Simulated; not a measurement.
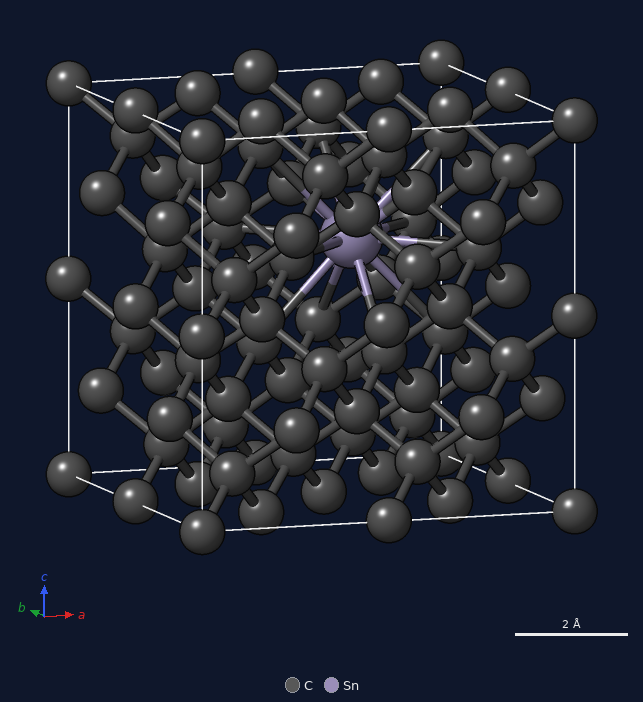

*The input geometry (ball-and-stick view of the cell of the calculation, seen slightly off an axis). An atom can appear more than once, as a periodic image.*

# Run report: SnC62, geometry relaxation (part 1 of 2)

- system: SnC62 (defect cell, 63 atoms in the cell)
- method: DFT, PBEsol, PAW, plane waves

The input:
```yaml
crystal:
  lattice:
    - [7.107606, 0.000000, 0.000000]
    - [0.000000, 7.107606, 0.000000]
    - [0.000000, 0.000000, 7.107606]
  atoms:
    - { symbol: C, position: [0.000236, 0.000999, 0.998969] }
    - { symbol: C, position: [0.001189, 0.007413, 0.498393] }
    - { symbol: C, position: [0.999959, 0.500387, 0.003766] }
    - { symbol: C, position: [0.001131, 0.503274, 0.501983] }
    - { symbol: C, position: [0.500815, 0.999769, 0.002785] }
    - { symbol: C, position: [0.495935, 0.002861, 0.502003] }
    - { symbol: C, position: [0.504994, 0.499154, 0.002193] }
    - { symbol: C, position: [0.125077, 0.124916, 0.123656] }
    - { symbol: C, position: [0.131738, 0.128392, 0.617797] }
    - { symbol: C, position: [0.127078, 0.624071, 0.125083] }
    - { symbol: C, position: [0.124647, 0.627428, 0.623327] }
    - { symbol: C, position: [0.622680, 0.125102, 0.127662] }
    - { symbol: C, position: [0.621495, 0.123736, 0.626635] }
    - { symbol: C, position: [0.627681, 0.623840, 0.126245] }
    - { symbol: C, position: [0.248349, 0.252154, 0.999659] }
    - { symbol: C, position: [0.250651, 0.251075, 0.492885] }
    - { symbol: C, position: [0.253984, 0.743907, 0.998561] }
    - { symbol: C, position: [0.250005, 0.750848, 0.498087] }
    - { symbol: C, position: [0.752318, 0.243105, 0.003714] }
    - { symbol: C, position: [0.753532, 0.249601, 0.500060] }
    - { symbol: C, position: [0.749079, 0.751965, 0.000355] }
    - { symbol: C, position: [0.745525, 0.754354, 0.499533] }
    - { symbol: C, position: [0.377719, 0.372042, 0.124679] }
    - { symbol: C, position: [0.371982, 0.370181, 0.626544] }
    - { symbol: C, position: [0.375917, 0.873897, 0.122841] }
    - { symbol: C, position: [0.373166, 0.877569, 0.630803] }
    - { symbol: C, position: [0.874822, 0.379962, 0.125406] }
    - { symbol: C, position: [0.876696, 0.374118, 0.624810] }
    - { symbol: C, position: [0.878095, 0.876423, 0.121613] }
    - { symbol: C, position: [0.882216, 0.877089, 0.620869] }
    - { symbol: C, position: [0.252173, 0.997483, 0.246003] }
    - { symbol: C, position: [0.252454, 0.999916, 0.744147] }
    - { symbol: C, position: [0.247844, 0.497475, 0.253299] }
    - { symbol: C, position: [0.249768, 0.500040, 0.753526] }
    - { symbol: C, position: [0.750239, 0.002235, 0.253067] }
    - { symbol: C, position: [0.753131, 0.998216, 0.752461] }
    - { symbol: C, position: [0.756907, 0.504460, 0.247995] }
    - { symbol: C, position: [0.748314, 0.500284, 0.754669] }
    - { symbol: C, position: [0.373725, 0.127787, 0.377335] }
    - { symbol: C, position: [0.373527, 0.121695, 0.871383] }
    - { symbol: C, position: [0.375971, 0.623609, 0.374011] }
    - { symbol: C, position: [0.380658, 0.625768, 0.874395] }
    - { symbol: C, position: [0.876408, 0.124093, 0.377468] }
    - { symbol: C, position: [0.879823, 0.124812, 0.871308] }
    - { symbol: C, position: [0.876768, 0.626984, 0.372961] }
    - { symbol: C, position: [0.876647, 0.622711, 0.873814] }
    - { symbol: C, position: [0.002566, 0.250624, 0.251293] }
    - { symbol: C, position: [0.994672, 0.244439, 0.753408] }
    - { symbol: C, position: [0.995669, 0.747495, 0.250740] }
    - { symbol: C, position: [0.999592, 0.749875, 0.755556] }
    - { symbol: C, position: [0.502712, 0.244943, 0.245420] }
    - { symbol: C, position: [0.503396, 0.246563, 0.749258] }
    - { symbol: C, position: [0.497368, 0.747302, 0.250843] }
    - { symbol: C, position: [0.504841, 0.751892, 0.753738] }
    - { symbol: C, position: [0.122748, 0.375034, 0.377015] }
    - { symbol: C, position: [0.125192, 0.371568, 0.872279] }
    - { symbol: C, position: [0.125706, 0.870505, 0.377568] }
    - { symbol: C, position: [0.126106, 0.873328, 0.877701] }
    - { symbol: C, position: [0.622378, 0.372761, 0.373041] }
    - { symbol: C, position: [0.621364, 0.371144, 0.875820] }
    - { symbol: C, position: [0.624968, 0.878115, 0.380832] }
    - { symbol: C, position: [0.625885, 0.876656, 0.875219] }
    - { symbol: Sn, position: [0.623759, 0.623969, 0.629489] }
  symmetry: { detect: false }
kpoints:
  mp_grid: { grid: [1, 1, 1], shift: [0.25, 0.25, 0.25] }
hamiltonian:
  xc: pbesol
scf:
  occupations: { method: fermi_dirac, width: 0.01 }
relax:
  f_tol: 0.03
  max_steps: 80
  escape_saddle: false
  adjacent_minimum: "off"
output:
  forces: true
  eigenvalues: true
  populations: true
```

Hardware: 1 × NVIDIA H100 80GB HBM3, 4 threads of AMD EPYC, 65 GiB of memory available, shared host.

Launch command:
```bash
dft run in.yaml --threads 4 --pin off --max-ram 61750MiB --runs-dir r --events-out ev --progress --plain --backend cuda --devices 0, --max-vram 37GiB
```

Output:
```
Pseudopotentials: kind: paw
Functional definition: PBEsol
  exchange = pbesol_x
  correlation = pbesol_c
Crystal: 63 atoms, lattice volume = 359.062 Å³
Basis set: ecut = 420 eV, 7075 PW (Γ), exchange–correlation on 96×96×96 points (8 copies of the dense FFT grid, shifted against one another)
Bands: 194, of which v1, the nominal top of the filled ones, is band 131 counted from 1 (130 counted from 0)
Symmetry: 1 space group operations
k-points: 1
Non-local potential: C, projectors of the file, l = 0: 2, l = 1: 2, l = 2: 1
Non-local potential: Sn, projectors of the file, l = 0: 2, l = 1: 2, l = 2: 2, l = 3: 2
PAW form: soft (Blöchl's): semilocal exchange-correlation on the pseudo side does not see the compensation charge
PAW frozen core: C, regenerated for the run's functional, and the local potential with it (the file was generated under x = pbe(κ = 0.804, μ = 0.2195149727645171), c = pbe(β = 0.06672455060314922))
PAW frozen core: Sn, regenerated for the run's functional, and the local potential with it (the file was generated under x = pbe(κ = 0.804, μ = 0.2195149727645171), c = pbe(β = 0.06672455060314922))
PAW one-centre angular grid: C, 110 points (default); XC on 64 Gauss nodes
PAW one-centre angular grid: Sn, 590 points (default); XC on 64 Gauss nodes
Initial density: superposition of atomic densities (neutral atoms: chi_scale 0, normalization atom), corrected by the library's trained network
Initial wavefunctions: pseudopotential atomic-orbital guess
Functional: x = pbesol(κ = 0.804, μ = 0.12345679012345678), c = pbesol(β = 0.046)
SCF iter   1: F=—  HF=-21211.529189 eV  |F-HF|=—  |Δ(HF+E_count)|=         —  Δρ=1.83e-2  dr2=1.47e0  ethr=1.77e-3  ⟨swp⟩=9.0  Hψ=1099  notcnv=0  defer=15
preconditioner: auto → Resta (q_TF=auto, 2.589 Å⁻¹)  ε∞=4.4  [insulator: Δε(μ)=0.042 eV  Ē_g=17.311 eV  σ=0.010 eV  W_gap=0.78  n_scr=92 (ndim 8)  ℏωp=31.7 eV  f_vac=0.000  D(μ)=38.94/eV (n_scr^D=514)  ε∞_Penn≈4.4]
SCF iter   2: F=—  HF=-21211.464422 eV  |F-HF|=—  |Δ(HF+E_count)|=   6.48e-2  Δρ=2.16e-2  dr2=1.89e0  ethr=5.60e-4  ⟨swp⟩=3.0  Hψ=294  notcnv=0  defer=43
SCF iter   3: F=—  HF=-21211.416760 eV  |F-HF|=—  |Δ(HF+E_count)|=   4.77e-2  Δρ=1.55e-2  dr2=1.23e0  ethr=5.60e-4  ⟨swp⟩=1.0  Hψ=141  notcnv=0  defer=43
SCF iter   4: F=—  HF=-21211.383279 eV  |F-HF|=—  |Δ(HF+E_count)|=   3.35e-2  Δρ=8.67e-3  dr2=4.16e-1  ethr=4.70e-4  ⟨swp⟩=3.0  Hψ=152  notcnv=0  defer=50
SCF iter   5: F=—  HF=-21211.371295 eV  |F-HF|=—  |Δ(HF+E_count)|=   1.20e-2  Δρ=1.45e-3  dr2=7.38e-3  ethr=1.59e-4  ⟨swp⟩=3.0  Hψ=206  notcnv=0  defer=53
SCF iter   6: F=—  HF=-21211.373287 eV  |F-HF|=—  |Δ(HF+E_count)|=   1.99e-3  Δρ=2.36e-3  dr2=3.66e-2  ethr=2.82e-6  ⟨swp⟩=3.0  Hψ=299  notcnv=0  defer=53
SCF iter   7: F=—  HF=-21211.372776 eV  |F-HF|=—  |Δ(HF+E_count)|=   5.11e-4  Δρ=9.13e-4  dr2=6.24e-3  ethr=2.82e-6  ⟨swp⟩=2.0  Hψ=142  notcnv=0  defer=53
SCF iter   8: F=—  HF=-21211.372583 eV  |F-HF|=—  |Δ(HF+E_count)|=   1.93e-4  Δρ=3.80e-4  dr2=3.56e-4  ethr=2.38e-6  ⟨swp⟩=2.0  Hψ=142  notcnv=0  defer=53
SCF iter   9: F=—  HF=-21211.372605 eV  |F-HF|=—  |Δ(HF+E_count)|=   2.12e-5  Δρ=7.96e-4  dr2=3.58e-3  ethr=1.36e-7  ⟨swp⟩=3.0  Hψ=211  notcnv=0  defer=53
SCF iter  10: F=—  HF=-21211.372626 eV  |F-HF|=—  |Δ(HF+E_count)|=   2.10e-5  Δρ=1.04e-3  dr2=5.33e-3  ethr=1.36e-7  ⟨swp⟩=2.0  Hψ=202  notcnv=0  defer=53
SCF iter  11: F=—  HF=-21211.372571 eV  |F-HF|=—  |Δ(HF+E_count)|=   5.50e-5  Δρ=3.85e-4  dr2=7.39e-4  ethr=1.36e-7  ⟨swp⟩=2.0  Hψ=142  notcnv=0  defer=53
SCF iter  12: F=—  HF=-21211.372562 eV  |F-HF|=—  |Δ(HF+E_count)|=   8.39e-6  Δρ=8.56e-5  dr2=4.25e-5  ethr=1.36e-7  ⟨swp⟩=2.0  Hψ=142  notcnv=0  defer=53
SCF iter  13: F=-21211.372554 eV  HF=-21211.372562 eV  |F-HF|=7.75e-6  |Δ(HF+E_count)|=   6.52e-7  Δρ=3.24e-5  dr2=8.58e-6  ethr=8.59e-9  ⟨swp⟩=15.0  Hψ=1143  notcnv=0
SCF 1 converged in 13 iterations: F = -21211.372554 eV  dr2 = 8.58e-6
  greatest PAW one-centre occupation: 0.998 electrons in one spin orbital (limit 2), on the Sn atom at site 62 (counted from 0), in its partial waves of l = 2
relax step   1: F+E_penalty+E_count = -21211.37255392 eV  Δ(F+E_penalty+E_count) = +0.000e0 eV  max|allowed force component| = 2.363e1 eV/Å  Δτ_max = 0.0000 Å  (13 SCF iters, dr2 threshold 2.25e-5 eV, accepted)
Initial density: handed on by an earlier stage of this run
Initial wavefunctions: those handed on with the density
iter 1 solved again at ethr=1.01e-3 eV; its pass at ethr=3.10e-3 eV (dr2=2.66e0 eV) is discarded
SCF iter   1: F=—  HF=-21227.733736 eV  |F-HF|=—  |Δ(HF+E_count)|=         —  Δρ=2.76e-2  dr2=2.63e0  ethr=1.01e-3  ⟨swp⟩=1.0  Hψ=819  notcnv=0  defer=53
preconditioner: auto → Resta (q_TF=auto, 2.589 Å⁻¹)  ε∞=4.4  [insulator: Δε(μ)=0.034 eV  Ē_g=17.322 eV  σ=0.010 eV  W_gap=0.69  n_scr=92 (ndim 8)  ℏωp=31.7 eV  f_vac=0.000  D(μ)=52.93/eV (n_scr^D=846)  ε∞_Penn≈4.4]
SCF iter   2: F=—  HF=-21227.225787 eV  |F-HF|=—  |Δ(HF+E_count)|=   5.08e-1  Δρ=1.98e-2  dr2=1.43e0  ethr=1.00e-3  ⟨swp⟩=3.0  Hψ=286  notcnv=0  defer=53
SCF iter   3: F=—  HF=-21227.161413 eV  |F-HF|=—  |Δ(HF+E_count)|=   6.44e-2  Δρ=1.98e-2  dr2=1.85e0  ethr=5.47e-4  ⟨swp⟩=2.0  Hψ=152  notcnv=0  defer=53
SCF iter   4: F=—  HF=-21227.076201 eV  |F-HF|=—  |Δ(HF+E_count)|=   8.52e-2  Δρ=8.41e-3  dr2=3.90e-1  ethr=5.47e-4  ⟨swp⟩=2.0  Hψ=142  notcnv=0  defer=53
relax step   2: F+E_penalty+E_count = -21227.07297813 eV  Δ(F+E_penalty+E_count) = -1.570e1 eV  max|allowed force component| = 8.872e0 eV/Å  Δτ_max = 0.1993 Å  (12 SCF iters, dr2 threshold 1.00e-4 eV, accepted)
preconditioner: auto → Kerker (q_TF=auto, 2.589 Å⁻¹)  [metal: Δε(μ)=0.018 eV  Ē_g=17.324 eV  σ=0.010 eV  W_gap=0.43  n_scr=92 (ndim 8)  ℏωp=31.7 eV  f_vac=0.000  D(μ)=81.88/eV (n_scr^D=1574)]
relax step   3: F+E_penalty+E_count = -21230.28786798 eV  Δ(F+E_penalty+E_count) = -3.215e0 eV  max|allowed force component| = 4.819e0 eV/Å  Δτ_max = 0.1949 Å  (10 SCF iters, dr2 threshold 1.00e-4 eV, accepted)
preconditioner: auto → Kerker (q_TF=auto, 2.589 Å⁻¹)  [metal: Δε(μ)=0.010 eV  Ē_g=17.332 eV  σ=0.010 eV  W_gap=0.24  n_scr=92 (ndim 8)  ℏωp=31.7 eV  f_vac=0.000  D(μ)=94.06/eV (n_scr^D=1934)]
relax step   4: F+E_penalty+E_count = -21231.60468000 eV  Δ(F+E_penalty+E_count) = -1.317e0 eV  max|allowed force component| = 1.944e0 eV/Å  Δτ_max = 0.1976 Å  (9 SCF iters, dr2 threshold 1.00e-4 eV, accepted)
preconditioner: auto → Kerker (q_TF=auto, 2.589 Å⁻¹)  [metal: Δε(μ)=0.003 eV  Ē_g=17.340 eV  σ=0.010 eV  W_gap=0.07  n_scr=92 (ndim 8)  ℏωp=31.7 eV  f_vac=0.000  D(μ)=99.52/eV (n_scr^D=2108)]
relax step   5: F+E_penalty+E_count = -21232.09516634 eV  Δ(F+E_penalty+E_count) = -4.905e-1 eV  max|allowed force component| = 1.390e-1 eV/Å  Δτ_max = 0.2000 Å  (9 SCF iters, dr2 threshold 1.00e-4 eV, accepted)
preconditioner: auto → Kerker (q_TF=auto, 2.589 Å⁻¹)  [metal: Δε(μ)=0.002 eV  Ē_g=17.333 eV  σ=0.010 eV  W_gap=0.04  n_scr=92 (ndim 8)  ℏωp=31.7 eV  f_vac=0.000  D(μ)=99.86/eV (n_scr^D=2108)]
SCF iter   2: F=—  HF=-21232.098151 eV  |F-HF|=—  |Δ(HF+E_count)|=   4.47e-4  Δρ=5.71e-4  dr2=1.18e-3  ethr=1.43e-6  ⟨swp⟩=1.0  Hψ=224  notcnv=0  defer=53
SCF iter   3: F=—  HF=-21232.098837 eV  |F-HF|=—  |Δ(HF+E_count)|=   6.87e-4  Δρ=4.67e-4  dr2=1.13e-3  ethr=4.50e-7  ⟨swp⟩=2.0  Hψ=268  notcnv=0  defer=53
SCF iter   4: F=—  HF=-21232.098771 eV  |F-HF|=—  |Δ(HF+E_count)|=   6.64e-5  Δρ=7.97e-5  dr2=5.20e-5  ethr=4.30e-7  ⟨swp⟩=2.0  Hψ=143  notcnv=0  defer=53
SCF iter   5: F=—  HF=-21232.098765 eV  |F-HF|=—  |Δ(HF+E_count)|=   5.89e-6  Δρ=6.40e-5  dr2=3.09e-5  ethr=1.99e-8  ⟨swp⟩=2.0  Hψ=158  notcnv=0  defer=53
SCF iter   6: F=—  HF=-21232.098764 eV  |F-HF|=—  |Δ(HF+E_count)|=   1.42e-6  Δρ=3.70e-5  dr2=9.64e-6  ethr=1.18e-8  ⟨swp⟩=1.0  Hψ=141  notcnv=0  defer=53
SCF iter   7: F=—  HF=-21232.098763 eV  |F-HF|=—  |Δ(HF+E_count)|=   3.30e-7  Δρ=2.30e-5  dr2=3.35e-6  ethr=3.68e-9  ⟨swp⟩=1.0  Hψ=141  notcnv=0  defer=53
SCF iter   8: F=-21232.098762 eV  HF=-21232.098763 eV  |F-HF|=9.78e-7  |Δ(HF+E_count)|=   7.34e-8  Δρ=1.31e-5  dr2=1.11e-6  ethr=4.61e-10  ⟨swp⟩=11.0  Hψ=839  notcnv=0
SCF 6 converged in 8 iterations: F = -21232.098762 eV  dr2 = 1.11e-6
  greatest PAW one-centre occupation: 0.992 electrons in one spin orbital (limit 2), on the Sn atom at site 62 (counted from 0), in its partial waves of l = 2
relax step   6: F+E_penalty+E_count = -21232.09876228 eV  Δ(F+E_penalty+E_count) = -3.596e-3 eV  max|allowed force component| = 8.210e-3 eV/Å  Δτ_max = 0.0082 Å  (8 SCF iters, dr2 threshold 1.21e-6 eV, accepted)
iter 1 solved again at ethr=4.25e-10 eV; its pass at ethr=3.10e-3 eV (dr2=1.11e-6 eV) is discarded
SCF iter   1: F=—  HF=-21232.098173 eV  |F-HF|=—  |Δ(HF+E_count)|=         —  Δρ=1.31e-5  dr2=1.12e-6  ethr=4.25e-10  ⟨swp⟩=1.0  Hψ=456  notcnv=0
preconditioner: auto → Kerker (q_TF=auto, 2.589 Å⁻¹)  [metal: Δε(μ)=0.000 eV  Ē_g=17.333 eV  σ=0.010 eV  W_gap=0.00  n_scr=92 (ndim 8)  ℏωp=31.7 eV  f_vac=0.000  D(μ)=100.00/eV (n_scr^D=2108)]
SCF iter   2: F=—  HF=-21232.098763 eV  |F-HF|=—  |Δ(HF+E_count)|=   5.90e-4  Δρ=8.64e-6  dr2=2.94e-7  ethr=4.25e-10  ⟨swp⟩=1.0  Hψ=141  notcnv=0
SCF iter   3: F=—  HF=-21232.098763 eV  |F-HF|=—  |Δ(HF+E_count)|=   1.29e-8  Δρ=5.49e-6  dr2=2.58e-7  ethr=1.12e-10  ⟨swp⟩=1.0  Hψ=141  notcnv=0
iter 4 did not close the SCF: its close was put off for the readings that it lacked (scf_convergence_deferred on its scf_iter line)
SCF iter   4: F=-21232.098763 eV  HF=-21232.098763 eV  |F-HF|=7.55e-8  |Δ(HF+E_count)|=   1.92e-8  Δρ=3.19e-6  dr2=8.37e-8  ethr=9.84e-11  ⟨swp⟩=1.0  Hψ=141  notcnv=0
iter 5 did not close the SCF: its close was put off for the readings that it lacked (scf_convergence_deferred on its scf_iter line)
SCF iter   5: F=-21232.098763 eV  HF=-21232.098763 eV  |F-HF|=2.36e-8  |Δ(HF+E_count)|=   7.74e-9  Δρ=1.91e-6  dr2=2.67e-8  ethr=3.20e-11  ⟨swp⟩=1.0  Hψ=141  notcnv=0
SCF iter   6: F=-21232.098763 eV  HF=-21232.098763 eV  |F-HF|=1.62e-9  |Δ(HF+E_count)|=   1.69e-9  Δρ=7.20e-7  dr2=2.07e-9  ethr=1.02e-11  ⟨swp⟩=2.0  Hψ=414  notcnv=0
SCF 7 converged in 6 iterations: F = -21232.098763 eV  dr2 = 2.07e-9
relax step   7: F+E_penalty+E_count = -21232.09876320 eV  Δ(F+E_penalty+E_count) = -9.161e-7 eV  max|allowed force component| = 7.664e-3 eV/Å  Δτ_max = 0.0000 Å  (6 SCF iters, accepted)
```

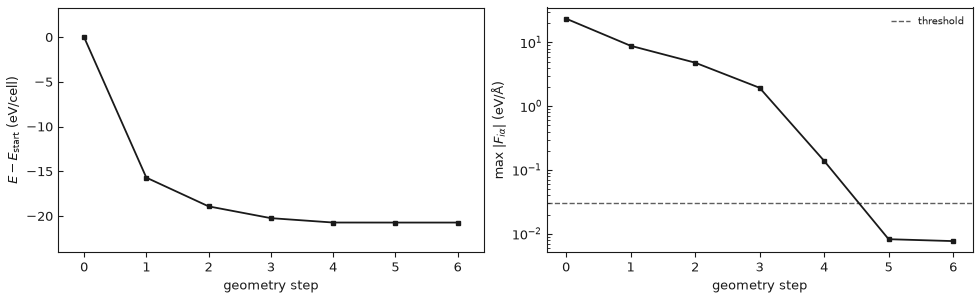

*Progress of the relaxation, step by step (the first geometry is step 0 here and step 1 in the log).*

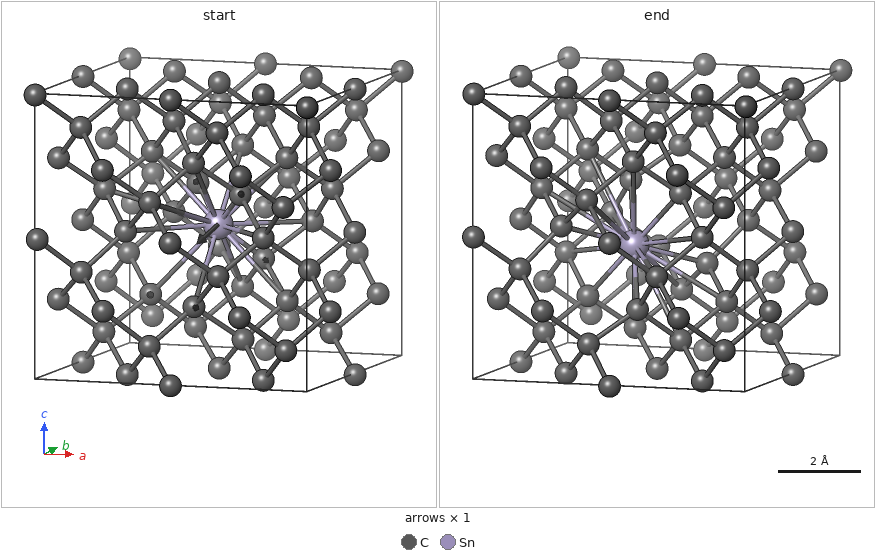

*Before (left) and after (right) the relaxation, at one scale (ball-and-stick view of the cell of the calculation (origin shifted), seen slightly off an axis). The black arrows give the displacements, at true length.*

Over 6 geometry steps the energy falls by 20.726 eV per cell of the calculation. The largest force component goes from 24 to 0.0077 eV/Å. Sn63 moves most: 0.76 Å. Largest moves by element: Sn 0.76 Å, C 0.18 Å. The cell doesn't change. Among the contacts that change: C46–Sn63 2.499 → 3.157 Å, C62–Sn63 2.505 → 3.157 Å, C30–Sn63 2.572 → 3.157 Å, C54–Sn63 1.523 → 2.078 Å. Among the angles that change: C51–C59–Sn63 146.7° → 122.3°, C33–C41–Sn63 144.4° → 122.3°, C16–C24–Sn63 142.3° → 122.3°. (Atoms are counted from 1 in the order of the input.)

Timing: the PBEsol relaxation behind this (63 atoms in its input) took 15 s (wall time) on one NVIDIA H100 GPU, with 4 threads of AMD EPYC 7R13. The machine was shared with other jobs. The program was a development build.
